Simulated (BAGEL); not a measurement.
**HF/STO-3G (density fitting with cc-pvqz-jkfit) run of C2H5NO (Acetaldoxime)**

Aim: the vertical ionisation energy of C2H5NO (Acetaldoxime) at HF/STO-3G (density fitting with cc-pvqz-jkfit), from 2 runs. 

Program for the calculation: BAGEL 1.2.2.

10 further runs of the same task are left out: 10 set aside as unsound or not needed.

### 1 The system as given

The species is C2H5NO (9 atoms), meant as a singlet with charge 0. As SMILES, `C/C=N/O`. The coordinates come from a PBE0-D4/def2-TZVP relaxation. This is one conformer, not always the lowest.

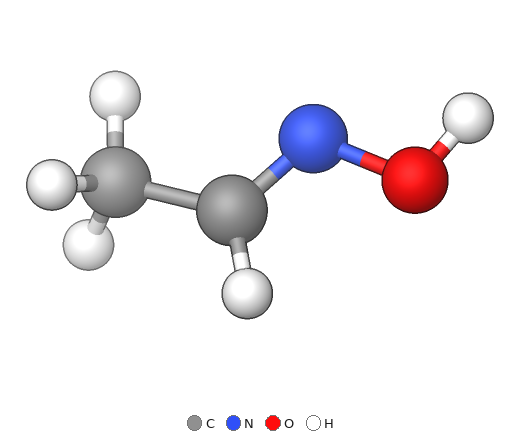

Viewed from a chosen angle; carbon grey, nitrogen blue, oxygen red, hydrogen white.

### 2 The energy at HF/STO-3G (density fitting with cc-pvqz-jkfit)

The input, job.json:

```json
{ "bagel" : [

{
  "title" : "molecule",
  "basis" : "sto-3g",
  "df_basis" : "cc-pvqz-jkfit",
  "angstrom" : true,
  "geometry" : [
    { "atom" : "C", "xyz" : [   -0.999280,    0.587920,    0.688160 ] },
    { "atom" : "C", "xyz" : [   -0.158930,   -0.219510,   -0.230580 ] },
    { "atom" : "N", "xyz" : [    1.101880,   -0.122630,   -0.187900 ] },
    { "atom" : "O", "xyz" : [    1.712900,   -0.949740,   -1.116540 ] },
    { "atom" : "H", "xyz" : [   -1.619700,   -0.060530,    1.313900 ] },
    { "atom" : "H", "xyz" : [   -0.373670,    1.207730,    1.329990 ] },
    { "atom" : "H", "xyz" : [   -1.679180,    1.232480,    0.123170 ] },
    { "atom" : "H", "xyz" : [   -0.631750,   -0.898110,   -0.944170 ] },
    { "atom" : "H", "xyz" : [    2.647720,   -0.777630,   -0.976020 ] }
  ]
},
{
  "title" : "hf",
  "charge" : 0
},
{
  "title" : "print",
  "file" : "orbitals.molden",
  "orbitals" : true
}

]}
```

The run is started by

```
$ BAGEL_NUM_THREADS=1 BAGEL job.json > job.out
```

Output:

```text
* using 1 threads per process

  ===============================================================
  ===============================================================

  *** Geometry ***

  { "atom" : "C", "xyz" : [     -1.888366,      1.111008,      1.300434 ] },
  { "atom" : "C", "xyz" : [     -0.300334,     -0.414814,     -0.435733 ] },
  { "atom" : "N", "xyz" : [      2.082251,     -0.231737,     -0.355080 ] },
  { "atom" : "O", "xyz" : [      3.236912,     -1.794748,     -2.109955 ] },
  { "atom" : "H", "xyz" : [     -3.060789,     -0.114385,      2.482911 ] },
  { "atom" : "H", "xyz" : [     -0.706134,      2.282279,      2.513317 ] },
  { "atom" : "H", "xyz" : [     -3.173190,      2.329050,      0.232758 ] },
  { "atom" : "H", "xyz" : [     -1.193834,     -1.697182,     -1.784223 ] },
  { "atom" : "H", "xyz" : [      5.003466,     -1.469508,     -1.844410 ] },

  Number of auxiliary basis functions:      679

  Since a DF basis is specified, we compute 2- and 3-index integrals:
    o Being stored without compression. Storage requirement is 0.003 GB

  Number of basis functions:       25
  Number of electrons      :       32

    * METHOD: MOLECULE                             0.41

  *** RHF ***

  === Nuclear Repulsion ===
   118.0212634673

      * DIIS with orbital gradients will be used.

  === RHF iteration (sto-3g) ===
      0       -205.18723949          0.01490533           0.02
      1       -205.23009077          0.00570252           0.02
      2       -205.23634575          0.00173068           0.02
      3       -205.23711950          0.00052285           0.02
      4       -205.23720968          0.00018274           0.02
      5       -205.23722468          0.00002789           0.02
      6       -205.23722502          0.00000723           0.02
      7       -205.23722504          0.00000169           0.02
      8       -205.23722504          0.00000068           0.02
      9       -205.23722504          0.00000021           0.02
     10       -205.23722504          0.00000005           0.02
     11       -205.23722504          0.00000002           0.02
     12       -205.23722504          0.00000001           0.02
    * SCF iteration converged.

    * Permanent dipole moment:
           (    0.119326,    -0.023393,    -0.031327) a.u.

    * METHOD: HF                                   0.35

    * METHOD: PRINT                                0.00

  ===============================================================
```

It took 0.89 s on 1 thread of Arm Neoverse V1, shared host.

### 3 The doublet cation, same level

The input, input.json:

```json
{ "bagel": [

{
  "title": "molecule",
  "basis": "sto-3g",
  "df_basis": "cc-pvqz-jkfit",
  "angstrom": "true",
  "geometry": [
    { "atom": "C", "xyz": [   -0.999280,    0.587920,    0.688160 ] },
    { "atom": "C", "xyz": [   -0.158930,   -0.219510,   -0.230580 ] },
    { "atom": "N", "xyz": [    1.101880,   -0.122630,   -0.187900 ] },
    { "atom": "O", "xyz": [    1.712900,   -0.949740,   -1.116540 ] },
    { "atom": "H", "xyz": [   -1.619700,   -0.060530,    1.313900 ] },
    { "atom": "H", "xyz": [   -0.373670,    1.207730,    1.329990 ] },
    { "atom": "H", "xyz": [   -1.679180,    1.232480,    0.123170 ] },
    { "atom": "H", "xyz": [   -0.631750,   -0.898110,   -0.944170 ] },
    { "atom": "H", "xyz": [    2.647720,   -0.777630,   -0.976020 ] }
  ]
},
{ "title": "uhf", "charge": 1, "nopen": 1 },
{ "title": "print", "file": "orbitals.molden", "orbitals": "true" }

]}
```

The run is started by

```
$ BAGEL_NUM_THREADS=1 BAGEL input.json > input.out
```

Output:

```text
* using 1 threads per process

  ===============================================================
  ===============================================================

  *** Geometry ***

  { "atom" : "C", "xyz" : [     -1.888366,      1.111008,      1.300434 ] },
  { "atom" : "C", "xyz" : [     -0.300334,     -0.414814,     -0.435733 ] },
  { "atom" : "N", "xyz" : [      2.082251,     -0.231737,     -0.355080 ] },
  { "atom" : "O", "xyz" : [      3.236912,     -1.794748,     -2.109955 ] },
  { "atom" : "H", "xyz" : [     -3.060789,     -0.114385,      2.482911 ] },
  { "atom" : "H", "xyz" : [     -0.706134,      2.282279,      2.513317 ] },
  { "atom" : "H", "xyz" : [     -3.173190,      2.329050,      0.232758 ] },
  { "atom" : "H", "xyz" : [     -1.193834,     -1.697182,     -1.784223 ] },
  { "atom" : "H", "xyz" : [      5.003466,     -1.469508,     -1.844410 ] },

  Number of auxiliary basis functions:      679

  Since a DF basis is specified, we compute 2- and 3-index integrals:
    o Being stored without compression. Storage requirement is 0.003 GB

  Number of basis functions:       25
  Number of electrons      :       32

    * METHOD: MOLECULE                             0.41

  *** Open-shell HF ***

  === Nuclear Repulsion ===
   118.0212634673

      * DIIS with orbital gradients will be used.

  === UHF iteration (sto-3g) ===
      0       -204.91465041          0.02832210           0.04
      1       -204.96236742          0.00876045           0.04
      2       -204.96769271          0.00357191           0.04
      3       -204.96973797          0.00309254           0.04
      4       -204.97142129          0.00288645           0.04
      5       -204.97364496          0.00289904           0.04
      6       -204.98097727          0.00124946           0.04
      7       -204.98165106          0.00146741           0.05
      8       -204.98110215          0.00165408           0.05
      9       -204.98184805          0.00014460           0.05
     10       -204.98189569          0.00019904           0.05
     11       -204.98191031          0.00014592           0.04
     12       -204.98192320          0.00002128           0.05
     13       -204.98192487          0.00000777           0.04
     14       -204.98192497          0.00000201           0.04
     15       -204.98192500          0.00000047           0.04
     16       -204.98192501          0.00000025           0.04
     17       -204.98192501          0.00000009           0.04
     18       -204.98192501          0.00000007           0.04
     19       -204.98192501          0.00000004           0.04
     20       -204.98192501          0.00000002           0.04
     21       -204.98192501          0.00000001           0.04
    * SCF iteration converged.

    * S^2 (UHF) is 0.8466

    * Permanent dipole moment:
           (   -0.898928,     0.629167,     0.727956) a.u.

    * METHOD: UHF                                  1.04

    * METHOD: PRINT                                0.00

  ===============================================================
```

Wall time 1.6 s (1 thread of Arm Neoverse V1, shared host).

### 4 Outcome

At HF/STO-3G (density fitting with cc-pvqz-jkfit):

| quantity | value |
| --- | --- |
| singlet C2H5NO: total energy | -205.23723 Eh |
| singlet C2H5NO: dipole moment | 0.32 D |
| singlet C2H5NO: HOMO energy | -8.45 eV |
| singlet C2H5NO: LUMO energy | 8.25 eV |
| singlet C2H5NO: HOMO–LUMO gap | 16.70 eV |
| doublet cation: total energy | -204.98193 Eh |
| doublet cation: ⟨S²⟩ | 0.847 |
| vertical ionisation energy (to the doublet cation) | 6.947 eV |

In words: The vertical ionisation energy comes to 6.95 eV (160 kcal/mol). −ε(HOMO) before ionisation, 8.45 eV, is 1.50 eV above this ionisation energy. In a minimal basis such a difference can be off by several eV, whatever the method.
